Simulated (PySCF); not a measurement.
**Atomic calculation for O⁻**

O⁻, configuration 1s2 2s2 2p5, multiplicity 2. Computed at this level: unrestricted TPSSh, x2c-TZVPPall plus 1 even-tempered diffuse shell per l, spin-free X2C-1e, Gaussian nucleus (PySCF).

**Input**
```python
from pyscf import gto, scf, dft, mp, cc
import basis_set_exchange as bse
mol = gto.M(atom="O 0 0 0", charge=-1, spin=1, symmetry="D2h",
            basis=gto.basis.parse(bse.get_basis("x2c-TZVPPall", elements=["O"], fmt="nwchem", augment_diffuse=1)),
            nucmod="G")
mf = dft.UKS(mol, xc="TPSSH").sfx2c1e()
mf.irrep_nelec = {'Ag': (2, 2), 'B1u': (1, 1), 'B2u': (1, 1), 'B3u': (1, 0)}
mf.kernel()
```

The script is an equivalent of what the driver set up; the driver started from orbitals of its own, so the log can be shorter than this script's would be, and it computed the properties (radii, ⟨L²⟩, response) afterwards. It held the occupations shell by shell, which the script's counts by irreducible representation don't always enforce.

Hardware: 1 CPU thread, shared host.

**Output (extracts)**
```
damping factor = 0
level_shift factor = 0
DIIS = <class 'pyscf.scf.diis.CDIIS'>
diis_start_cycle = 1
diis_space = 10
diis_damp = 0
SCF conv_tol = 1e-09
SCF conv_tol_grad = None
number electrons alpha = 5  beta = 4
XC functionals = TPSSH
    V. N. Staroverov, G. E. Scuseria, J. Tao, and J. P. Perdew.,  J. Chem. Phys. 119, 12129 (2003)
cycle= 1 E= -75.2004922230384  delta_E= -0.00638  |g|= 0.054  |ddm|= 0.169
cycle= 2 E= -75.194966299182  delta_E= 0.00553  |g|= 0.132  |ddm|= 0.129
cycle= 3 E= -75.2022100324602  delta_E= -0.00724  |g|= 0.0139  |ddm|= 0.0706
cycle= 4 E= -75.2023171853465  delta_E= -0.000107  |g|= 0.00205  |ddm|= 0.0117
cycle= 5 E= -75.2023241145399  delta_E= -6.93e-06  |g|= 0.000182  |ddm|= 0.00497
cycle= 6 E= -75.2023241802427  delta_E= -6.57e-08  |g|= 2.68e-05  |ddm|= 0.00051
cycle= 7 E= -75.2023241805946  delta_E= -3.52e-10  |g|= 1.5e-06  |ddm|= 1.82e-05
converged SCF energy = -75.2023241805946  <S^2> = 0.75570149  2S+1 = 2.0056934
```

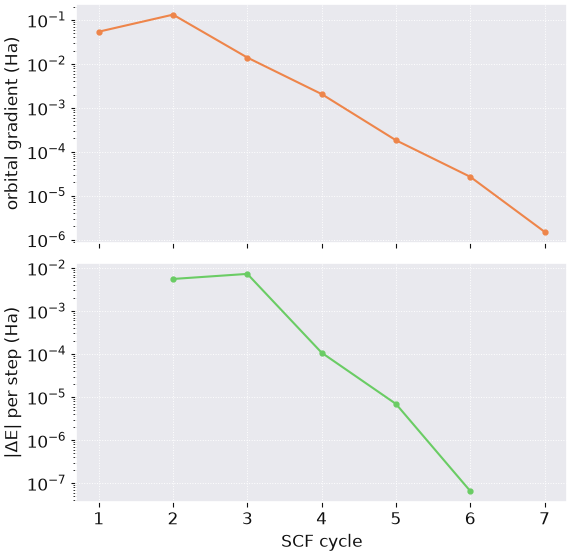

**Figure 1.** Convergence: orbital gradient and change of the energy from step to step (the smallest changes aren't drawn) against the SCF cycle. The residual comes down, with one marked jump up, by a factor of about 2, at step 2. It goes from 0.054 to 1.5×10⁻⁶ in 7 steps.

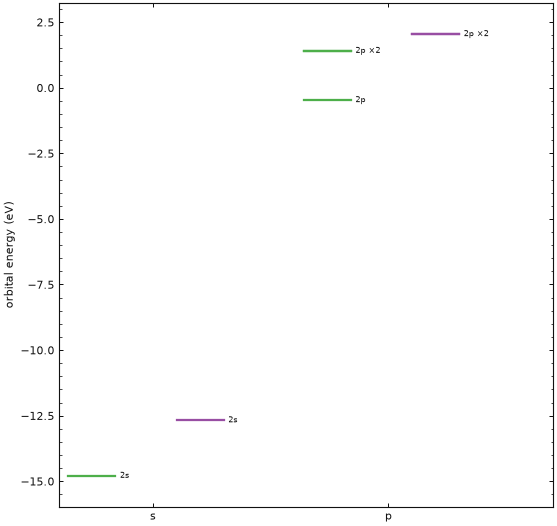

**Figure 2.** Orbital energies of the mean field, from the top down to −14.8 eV, by angular momentum, α spin at the left of each column and β at the right; ×n counts the orbitals under one label. The highest filled orbital is 2p β at 2.05 eV, the lowest empty one p β at 4.61 eV. A filled level above zero isn't a property of the atom (see the remarks).

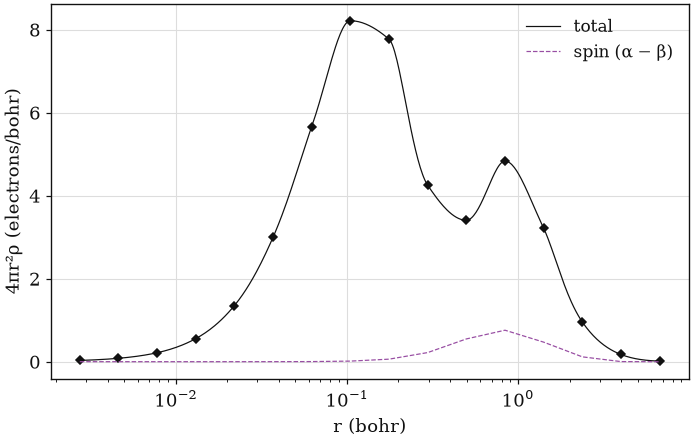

**Figure 3.** Spherically averaged radial density 4πr²ρ of the mean field and its spin part; markers are the stored points, which are sparse, and the line is a monotone interpolation between them. The largest stored value is 8.21 electrons/bohr at r = 0.10 bohr. Root-mean-square radii of the shells: 1s 0.231, 2s 1.31, 2p 1.85 bohr. That of 2p is set by the basis, since the level lies above zero.

**Summary**

| quantity | value |
| --- | --- |
| outcome | converged; a filled orbital lies above zero |
| total energy | −75.202324 hartree |
| ⟨S²⟩ | 0.756 |
| ⟨L²⟩ | 2.03 |
| SCF iterations | 7 |

**Notes**

The highest filled orbital (2p, 2.05 eV) lies above zero. That is common for anions, where the functional's self-interaction leaves the outer electrons unbound; only the finite basis holds them, so such levels depend on it.
